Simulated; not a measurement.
C₃H₈N₂: several calculations on one system

### Relaxation

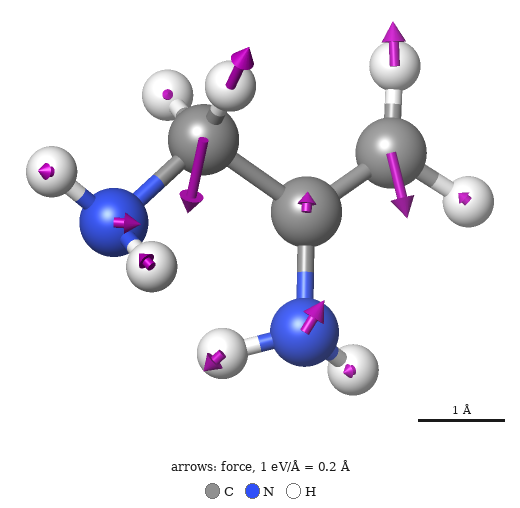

Starting geometry of C3H8N2 with the computed forces as purple arrows. A ball-and-stick model, seen at a tilt.

The run was meant to prepare an end point of a later path (torsion) calculation, from a guessed geometry; whether the relaxed structure still is that end point isn't judged here.

All numbers below come from an electronic-structure code, RKS PBE-D4/def2-mTZVP.

Input file:
```yaml
crystal:
  periodic: [false, false, false]
  atoms:
    - { symbol: C, position_ang: [0.1565, 0.7234, 1.7278] }
    - { symbol: C, position_ang: [-0.1968, 0.3431, 0.4795] }
    - { symbol: "N", position_ang: [-1.4285, 0.6615, -0.1479] }
    - { symbol: C, position_ang: [0.8507, -0.5249, -0.3002] }
    - { symbol: "N", position_ang: [0.2073, -0.9568, -1.6031] }
    - { symbol: H, position_ang: [1.049, 0.5227, 2.1871] }
    - { symbol: H, position_ang: [-0.5457, 1.3986, 2.2844] }
    - { symbol: H, position_ang: [-1.5842, -0.0579, -0.8181] }
    - { symbol: H, position_ang: [-2.1484, 0.8236, 0.57] }
    - { symbol: H, position_ang: [1.0112, -1.4318, 0.3105] }
    - { symbol: H, position_ang: [1.6984, 0.0119, -0.4576] }
    - { symbol: H, position_ang: [0.9291, -1.4787, -2.0708] }
    - { symbol: H, position_ang: [0.0219, -0.0694, -2.1468] }
basis:
  gaussian: { orbitals: def2-mTZVP }
hamiltonian:
  xc: pbe
  dispersion: d4
relax:
  f_tol: 0.015
  max_steps: 40
output:
  orbitals: {}
```

Command:
```bash
dft run input.yaml --threads 2 --pin off --max-ram 3072MiB --backend cpu --events-out ev --progress --plain --runs-dir out
```

Q: Is this structure relaxed? If not, where do the atoms go?

A: It isn't relaxed: the largest force vector, on C4, is 5.12 eV/Å. The final displacements have little in common with the starting forces (cosine between the two patterns 0.09). The largest move after the best rigid fit is that of H13, 0.61 Å. Largest moves by element: H 0.61 Å, N 0.33 Å, C 0.25 Å. Near-neighbour distances that change, for instance: C4–H11 1.016 → 1.106 Å, C1–H6 1.024 → 1.089 Å, C2–C4 1.568 → 1.518 Å, C4–N5 1.516 → 1.471 Å. Bond angles that change, for instance: C2–N3–H8 105.7° → 114.9°, C2–N3–H9 109.5° → 117.6°, H10–C4–H11 113.5° → 106.8°. Among other motions, groups turn about C2–C4 by about 35°. The energy falls by 60.7 kJ/mol in 12 accepted moves (15 points after the start). The largest force component goes from 4.9 to 0.01 eV/Å. The line search rejected the trial steps at points 3, 7, 10 of the run, counted from 0.

### Relaxation

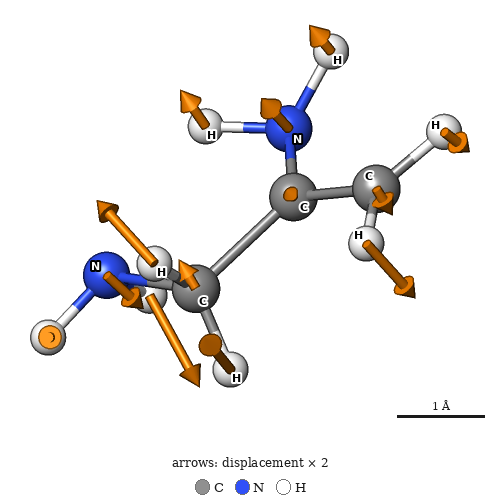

This is a relaxation of C3H8N2. The starting structure is drawn; orange arrows show the displacements, 2 times their true length. The two geometries are superimposed by the best rigid fit.

A ball-and-stick model, seen from a free direction.

The run was meant to prepare an end point of a later path (torsion) calculation, from a guessed geometry; whether the relaxed structure still is that end point isn't judged here.

Level of theory: RKS PBE-D4/def2-mTZVP.

The input:
```yaml
crystal:
  periodic: [false, false, false]
  atoms:
    - { symbol: C, position_ang: [0.1565, 0.7234, 1.7278] }
    - { symbol: C, position_ang: [-0.1968, 0.3431, 0.4795] }
    - { symbol: "N", position_ang: [0.61069, -0.43192, -0.39193] }
    - { symbol: C, position_ang: [-1.60513, 0.8227, -0.01569] }
    - { symbol: "N", position_ang: [-1.74189, 0.41482, -1.4693] }
    - { symbol: H, position_ang: [1.049, 0.5227, 2.1871] }
    - { symbol: H, position_ang: [-0.5457, 1.3986, 2.2844] }
    - { symbol: H, position_ang: [0.31592, -0.19743, -1.31337] }
    - { symbol: H, position_ang: [1.60256, -0.30128, -0.14892] }
    - { symbol: H, position_ang: [-1.58232, 1.92692, 0.02128] }
    - { symbol: H, position_ang: [-2.33408, 0.41372, 0.56128] }
    - { symbol: H, position_ang: [-2.66754, 0.71728, -1.72188] }
    - { symbol: H, position_ang: [-1.71373, -0.64184, -1.48118] }
basis:
  gaussian: { orbitals: def2-mTZVP }
hamiltonian:
  xc: pbe
  dispersion: d4
relax:
  f_tol: 0.015
  max_steps: 40
```

Run as
```bash
dft run input.yaml --threads 2 --pin off --max-ram 3072MiB --backend cpu --events-out ev --progress --plain --runs-dir out
```

> Atoms of which element are displaced furthest, and by how much?

Hydrogen: up to 0.62 Å, against 0.34 Å for nitrogen.

> What did the optimiser do to the structure, and how much energy did it gain?

Over 13 accepted moves (14 points after the start) the energy falls by 0.629 eV. The largest force component goes from 4 to 0.012 eV/Å. The line search rejected the trial step at point 11 of the run, counted from 0. The largest move after the best rigid fit is that of H13, 0.62 Å. By element the largest moves are H 0.62 Å, N 0.34 Å, C 0.20 Å. Among the contacts that change: C4–H11 1.016 → 1.106 Å, C1–H6 1.024 → 1.092 Å, C2–C4 1.568 → 1.518 Å, C4–N5 1.516 → 1.471 Å. Among the angles between lasting bonds that change: C2–N3–H8 105.7° → 115.2°, C2–N3–H9 109.5° → 117.9°, H10–C4–H11 113.5° → 106.8°. Among other motions, groups turn about C2–C4 by about 35°.

### Path

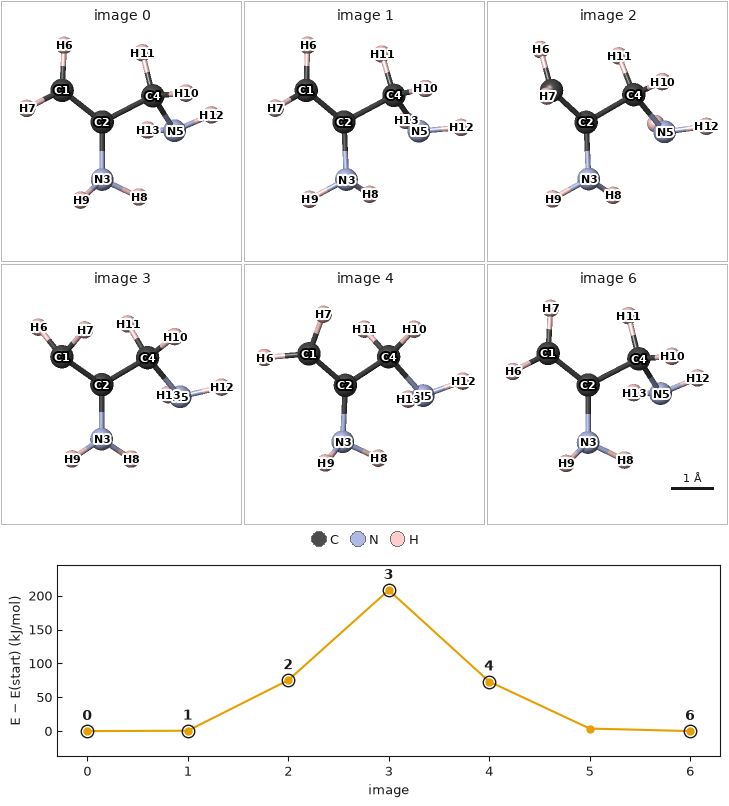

NEB run on C3H8N2. Images are numbered from 0 (start) to 6 (end). The picture is a ball-and-stick view, seen from a free direction.

Computed with an electronic-structure code, RKS PBE-D4/def2-mTZVP. Set-up: 5 movable images; climbing image; force threshold 0.05 eV/Å; iteration limit 60; starting path through a guess of the saddle point.

Describe the mechanism and the energy profile.

Answer. The motion is a rotation about the C1–C2 bond by about 180°. No bond forms or breaks between the ends. Among the angles between lasting bonds that change up to the highest image: C2–C1–H7 122.2° → 108.5°, H6–C1–H7 117.3° → 104.3°. The barrier is about 208.3 kJ/mol in both directions, with image 3 at the top; the ends have the same energy. The band converged in 14 iterations. The largest component of the band force went from 23 to 0.043 eV/Å. The climbing image converged on the top of the path. Its vibrational analysis gives one imaginary mode (1198i cm⁻¹), as a transition state must have.

Wall-clock times: PBE-D4/def2-mTZVP relaxation (2 runs, 13 atoms), 12 to 13 s each; PBE-D4/def2-mTZVP vibrational analysis, 43 s; PBE-D4/def2-mTZVP path search (13 atoms), 59 s. They ran on 2 threads of AMD EPYC 9R45 (Zen 5). This isn't a like-for-like benchmark. The hosts were shared, and the program was a development build.
